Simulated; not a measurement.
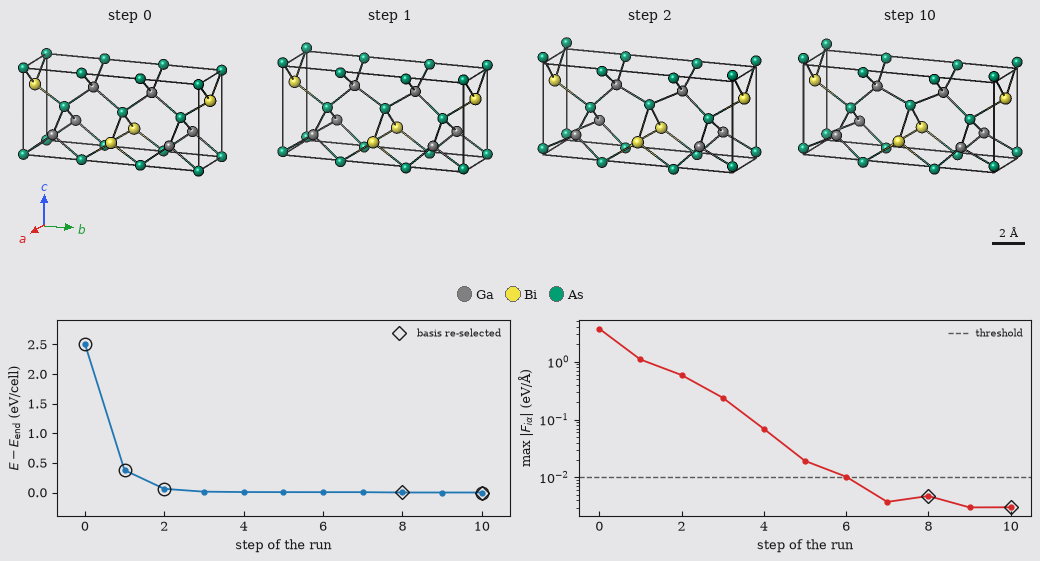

Frames of a relaxation of solid Ga$_{2}$BiAs$_{3}$ (built on the Cu2GeS3-44 type type), marked on the history of the run. Style: ball-and-stick. Shown: the conventional cell (2 times the calculation's cell), slightly off an axis. Lengths and directions refer to the drawn axes.

All numbers below come from DFT, PBEsol, plane waves, PAW.

Input file:
```yaml
crystal:
  lattice:
    - [-2.0364798, 6.03923406, 2.86529635]
    - [2.0364798, -6.03923406, 2.86529635]
    - [2.0364798, 6.03923406, -2.86529635]
  atoms:
    - { symbol: Ga, position: [0.42682841, 0.26013273, 0.16669568] }
    - { symbol: Ga, position: [0.09343705, 0.26013273, 0.83330432] }
    - { symbol: Bi, position: [0.72944476, 0.22944476, 0.5] }
    - { symbol: As, position: [0.33632323, 0.00413912, 0.33218411] }
    - { symbol: As, position: [0.67195501, 0.00413912, 0.66781589] }
    - { symbol: As, position: [0.00100953, 0.00100953, 0.0] }
kpoints:
  mp_grid: { grid: [6, 6, 6] }
hamiltonian:
  xc: pbesol
scf:
  occupations: { method: fermi_dirac, width: 0.03 }
relax:
  f_tol: 0.01
  cell: {}
  max_steps: 120
output:
  write_density: true
  write_potential: true
  elf: true
  volumetric_format: npy
```

Launched with:
```bash
dft run input.yaml --threads 2 --pin off --max-ram 20275MiB --backend cpu --events-out ev --progress --plain --runs-dir out
```

**Describe the path.**

The energy falls by 2.515 eV per cell of the calculation in 8 accepted moves (10 points after the start). The largest force component goes from 3.8 to 0.003 eV/Å. Pressure: 13.83 GPa at the start and 0.00 GPa at the end. The SCF was repeated twice at an unchanged geometry on a basis and grid sized afresh for the cell, which shifted the energy by 5.6 meV per cell of the calculation at most. The largest move relative to the cell is that of As6, 0.41 Å along +c. By element the largest moves are As 0.41 Å, Ga 0.12 Å, Bi 0.10 Å. Cell: a 4.073 → 4.065 Å (−0.2 %), b 12.078 → 13.142 Å (+8.8 %), c 5.731 → 5.950 Å (+3.8 %). Volume +12.7 %. Among the contacts that change: Bi3–As4 2.403 → 2.937 Å, Bi3–As6 2.563 → 2.801 Å, Ga1–As4 2.479 → 2.437 Å, Ga1–As5 2.470 → 2.455 Å. Among the angles between lasting bonds that change: Ga1–As6–Ga2 107.2° → 130.5°, As6–Bi3–As6 105.2° → 93.0°, Bi3–As6–Bi3 105.2° → 93.0°. The space group stays Imm2 (No. 44). Cost: 2.5 min on 2 threads of AMD EPYC 7R13 Processor (Zen 3), on a shared host, peak memory 0.84 GiB. From step 0 to 1: As atoms move most (0.20 Å), volume +8.8 %, energy −2.138 eV per cell of the calculation. From step 1 to 2: As6 moves most (0.20 Å), volume +6.4 %, energy −0.315 eV per cell of the calculation. From step 2 to 10: Bi3 moves most (0.06 Å), volume −2.7 %, energy −62.1 meV per cell of the calculation.

| step | E − E(0), meV/atom | largest force component, eV/Å | pressure, GPa | volume, Å³/atom | note |
| --- | --- | --- | --- | --- | --- |
| 0 | 0.00 | 3.7526 | 13.83 | 23.493 |  |
| 1 | -356.28 | 1.0990 | 3.35 | 25.572 |  |
| 2 | -408.78 | 0.5919 | -1.68 | 27.219 |  |
| 3 | -416.80 | 0.2398 | 0.01 | 26.456 |  |
| 4 | -417.83 | 0.0692 | 0.05 | 26.462 |  |
| 5 | -418.07 | 0.0193 | -0.06 | 26.525 |  |
| 6 | -418.15 | 0.0103 | -0.02 | 26.484 |  |
| 7 | -418.17 | 0.0038 | 0.01 | 26.469 |  |
| 8 | -419.10 | 0.0048 | 0.05 | 26.469 | same geometry, new basis |
| 9 | -419.12 | 0.0030 | 0.00 | 26.484 |  |
| 10 | -419.12 | 0.0030 | 0.00 | 26.484 | same geometry, new basis |
